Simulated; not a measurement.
The neutral einsteinium atom; electrons: [Rn] 5f11 7s2 (5f5/2: 6, 5f7/2: 5). The calculation used the in-house radial solver at this level: Dirac Kohn-Sham, Wu-Cohen GGA, spin-unpolarised, spherical densities, point nucleus.

```
Z 99
configuration [Rn] 5f11 7s2
relativity Dirac
functional wc,pbe
spin unpolarised
j_filling energy
nucleus point
c 137.035999084
```

The run was one of a batch (task.json lists them), launched with:
```bash
python run_ks.py task.json out
```

Wanted: the number of electrons inside radius r (solid) and the radial density 4πr²ρ (dashed).

The count levels off at 99 electrons. Half of them lie within 0.330 bohr, 90 % within 1.37 bohr and 99 % within 3.81 bohr. The radial density has minima at 0.0162, 0.0664 and 0.186 bohr, where the count stands at 2.1, 10.8 and 30.3; these part the shells that the density resolves.

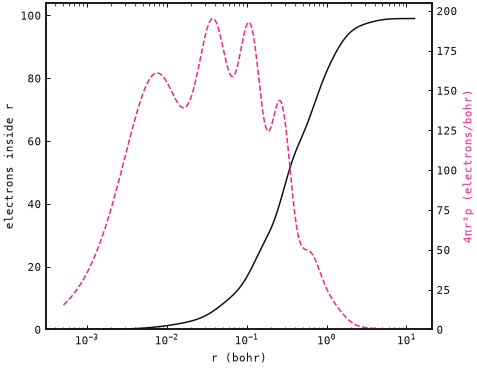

The run behind this needed 0.3 s of wall time on one thread (processor not recorded).
